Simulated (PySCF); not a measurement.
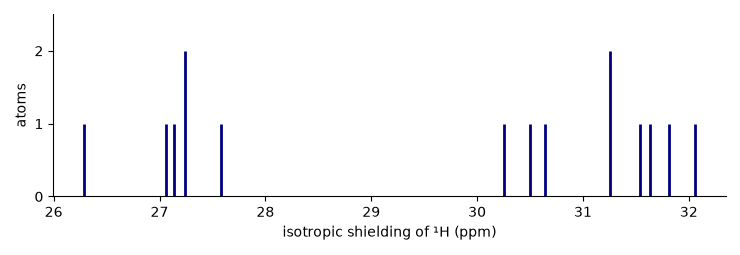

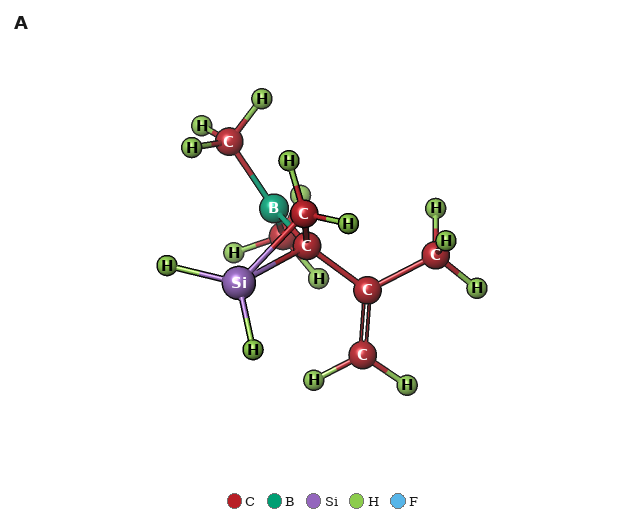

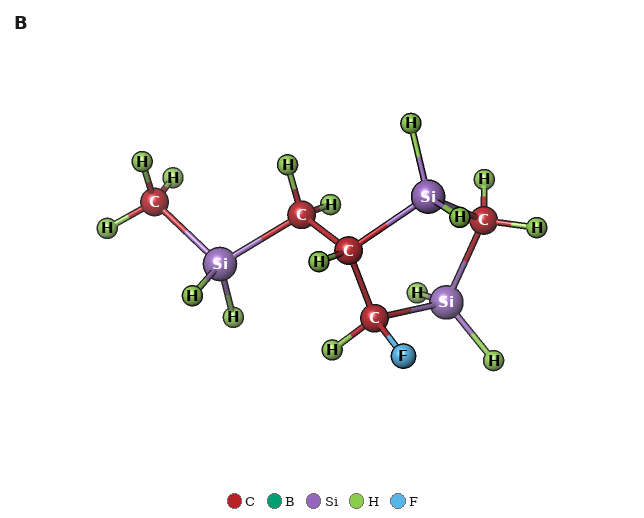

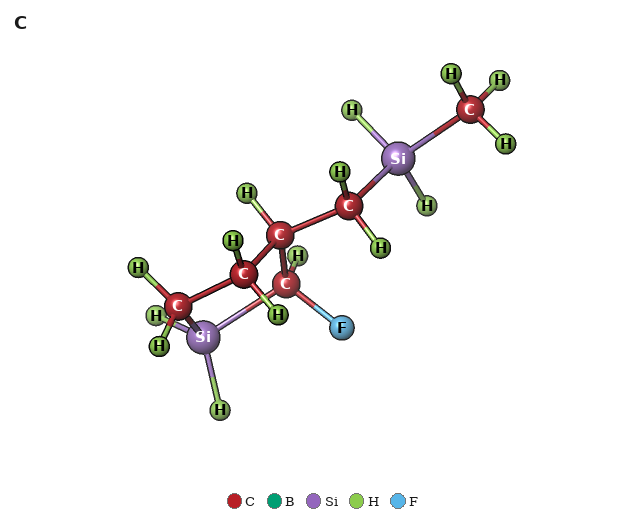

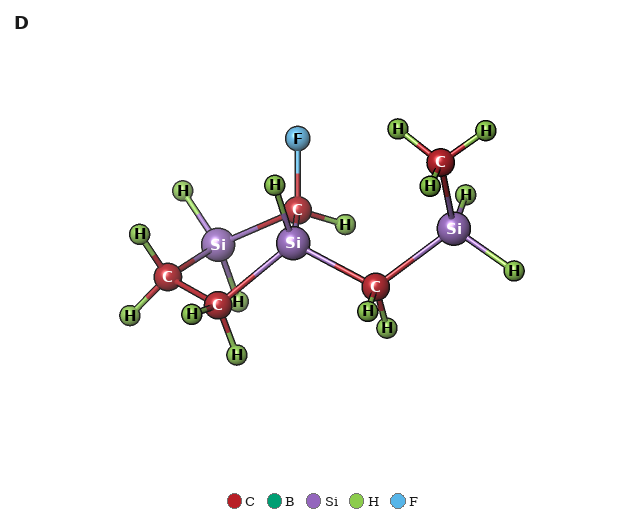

The sticks are computed shieldings of one of the molecules, for one fixed geometry (GFN2-xTB) with near-equal lines merged to their mean. Low shielding means a high chemical shift. Method: GIAO PBE0/pcSseg-1 NMR shielding, non-relativistic, gas phase (PySCF 2.14.0).

**Which molecule gives this pattern?**

D, `C[SiH2]C[Si@@H]1CC[SiH2][C@H]1F`. Its 15 H atoms give lines at 26.28, 27.06, 27.13, 27.24 (2 atoms), 27.58, 30.26, 30.50, 30.65, 31.26 (2 atoms), 31.54, 31.64, 31.81, 32.06 ppm.

The geometry is semi-empirical. Around B, Si such bond lengths and angles can be off by a tenth of an ångström or more and by several degrees, and values that hang on the shape move with them.

Run times: 4 timed runs behind this (PBE0/pcSseg-1 NMR shielding; inputs of 24 atoms) needed 1.8 to 2.1 min of wall time each, on one thread of Arm Neoverse N1. The hosts were shared with other jobs.
